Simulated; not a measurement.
# What a change does: single-point calculation on InNH₆

System: InNH₆ (In(NH3)H3).
Method of the first run: RKS PBE-D4/def2-TZVP.

The geometry comes from this level: PBE-D4/def2-TZVP. Text and figures count atoms from 1; the logs count them from 0 in places.

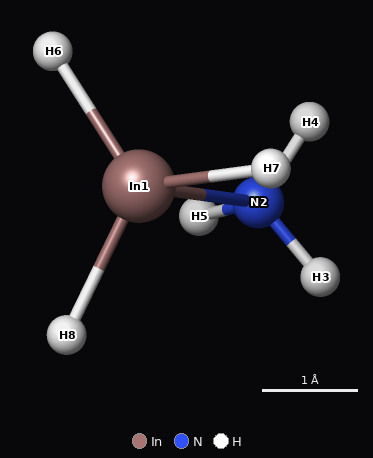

Figure 1. The structure as given in the input (ball-and-stick view, seen at a tilt; atoms are numbered from 1 in the order of the input). Sticks mark near contacts. Bond lengths as drawn: H–In 1.75 Å, H–N 1.02 Å and In–N 2.43 Å.

**Input, the first run**
```yaml
crystal:
  periodic: [false, false, false]
  atoms:
    - {symbol: In, position_ang: [-0.001650, 0.003422, -1.283155]}
    - {symbol: N, position_ang: [0.001200, -0.002515, 1.142148]}
    - {symbol: H, position_ang: [-0.951413, 0.031197, 1.509760]}
    - {symbol: H, position_ang: [0.509189, 0.803934, 1.510029]}
    - {symbol: H, position_ang: [0.448024, -0.847192, 1.503623]}
    - {symbol: H, position_ang: [1.735129, -0.020342, -1.462400]}
    - {symbol: H, position_ang: [-0.849385, 1.519953, -1.457234]}
    - {symbol: H, position_ang: [-0.891104, -1.488458, -1.462751]}
basis:
  gaussian: {orbitals: def2-TZVP, initial_orbitals: start.molden}
hamiltonian: {xc: pbe, dispersion: d4}
scf: {omitted_lower_state_checks: [starts]}
output: {orbitals: {seedname: orbitals}}
```

Command:
```bash
dft run in.yaml --threads 4 --pin off --events-out ev --progress --plain --max-ram 3916MiB
```

Hardware: 4 threads of Arm Neoverse V2, 95 GiB of memory available, shared host.

**Output (the first run)**
```
Functional definition: PBE
  parameter kappa = 0.804
  parameter beta = 0.06672455060314922
  exchange = pbe_x(kappa = kappa, mu = beta*pi^2/3)
  correlation = pbe_c(beta = beta)
these checks for a lower state are left out or cut short: starts
807 factors; their error is unknown
mean field evaluation 1: about -6759.7663 eV, gradient 6.3e0 eV
mean field evaluation 2: about -6759.8355 eV, gradient 7.1e-2 eV
mean field evaluation 4: about -6759.8202 eV, gradient 1.4e-4 eV
mean field -6759.82023875 eV, -248.4188118032 hartree, gradient 1.5e-5 eV, S^2 0.000000; 0 other end points of the search recorded, 0 dependent functions left out
reference -6759.82030135 eV, -248.4188141037 hartree; 17, 17 occupied and 100, 100 virtual orbitals, 807 factors
Total energy: -6759.92398122 eV, -248.4226242689 hartree
Checks for a lower state left out: starts
```

For the second run the input was changed thus:
```diff
-  gaussian: {orbitals: def2-TZVP, initial_orbitals: start.molden}
+  gaussian: {orbitals: def2-SVP, initial_orbitals: start.molden}
```

Predict how the results change.

The total energy of the second run is 49.7 kcal/mol higher, which measures the change of settings and not a stability. The HOMO goes from −6.12 to −6.03 eV. The LUMO goes from −1.31 to −0.95 eV. The basis functions go from 117 to 70.

**Output (the second run)**
```
Functional definition: PBE
  parameter kappa = 0.804
  parameter beta = 0.06672455060314922
  exchange = pbe_x(kappa = kappa, mu = beta*pi^2/3)
  correlation = pbe_c(beta = beta)
these checks for a lower state are left out or cut short: starts
836 factors; their error is unknown
mean field evaluation 1: about -6757.3718 eV, gradient 3.0e1 eV
mean field evaluation 2: about -6757.6857 eV, gradient 4.7e-1 eV
mean field evaluation 4: about -6757.6648 eV, gradient 1.5e-1 eV
mean field -6757.66485589 eV, -248.3396029441 hartree, gradient 3.3e-5 eV, S^2 0.000000; 0 other end points of the search recorded, 0 dependent functions left out
reference -6757.66490539 eV, -248.3396047633 hartree; 17, 17 occupied and 53, 53 virtual orbitals, 836 factors
Total energy: -6757.76858527 eV, -248.3434149285 hartree
Checks for a lower state left out: starts
```

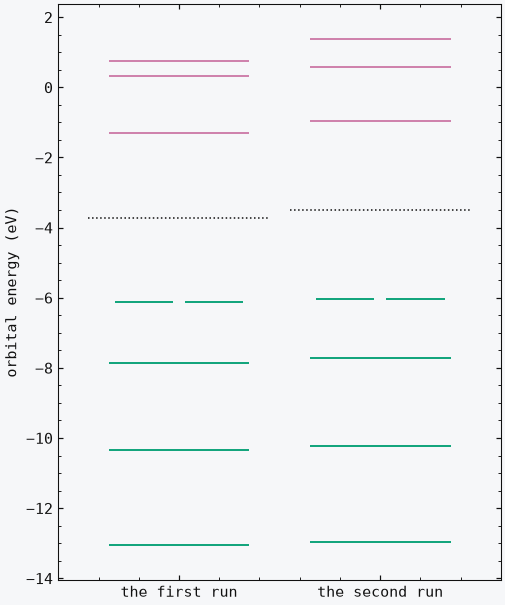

Figure 2. The five highest filled and three lowest empty orbital energies of the two runs; the dotted lines part filled from empty levels. The HOMO–LUMO gap is 4.82 eV in the first run and 5.08 eV in the second run.

**The two runs side by side**

```csv
quantity,the first run,the second run
outcome,converged,converged
total energy (hartree),−248.422624,−248.343415
HOMO (eV),−6.12,−6.03
LUMO (eV),−1.31,−0.95
basis functions,117,70
```

Wall times with 8 atoms in the input: PBE-D4/def2-SVP single point, 0.4 s; PBE-D4/def2-TZVP single point, 0.65 s. They ran on 4 threads of Arm Neoverse V2. This isn't a like-for-like benchmark. The machines were shared, so the times are rough. The program was a development build.
